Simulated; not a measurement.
# Band gap in an electric field: 2H-MoSe₂ bilayer, 3R (AB)

Runs of 2H-MoSe₂ bilayer, 3R (AB), by PBE; each point is a run of its own.

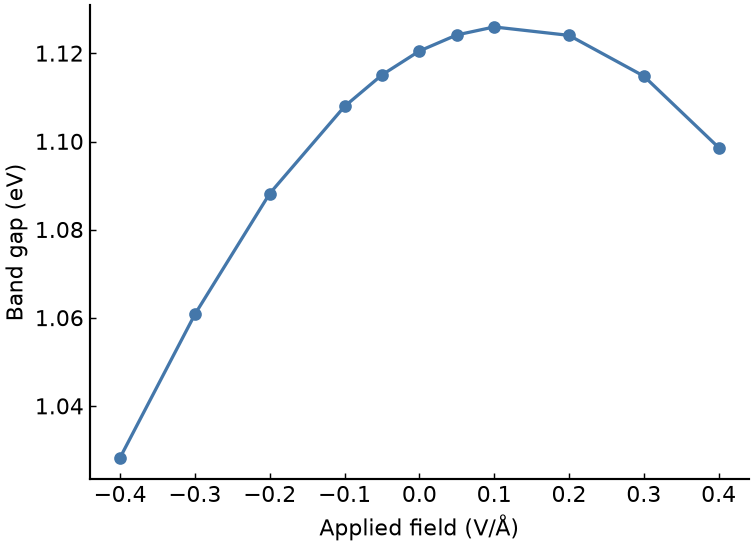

Without a field the gap is 1.12 eV; at -0.4 V/Å it is 1.03 eV.

| Applied field (V/Å) | Band gap (eV) |
| --- | --- |
| −0.4 | 1.03 |
| −0.3 | 1.06 |
| −0.2 | 1.09 |
| −0.1 | 1.11 |
| −0.05 | 1.12 |
| 0 | 1.12 |
| 0.05 | 1.12 |
| 0.1 | 1.13 |
| 0.2 | 1.12 |
| 0.3 | 1.11 |
| 0.4 | 1.10 |

Unless a measurement is named, the values are calculated.

Wall times in the study that this comes from, which may hold more runs than are used here (PBE-D3(BJ), MoSe2, 6 atoms, k-mesh 18×18×1, cutoff 420 eV), all on 4 threads of Intel Xeon Platinum 8259CL at 2.50GHz (Skylake/Cascade Lake), shared host:

| run | runs | wall time |
| --- | --- | --- |
| SCF, bands and DOS | 1 | 26 s |
| SCF and bands | 10 | 23 to 25 s each |
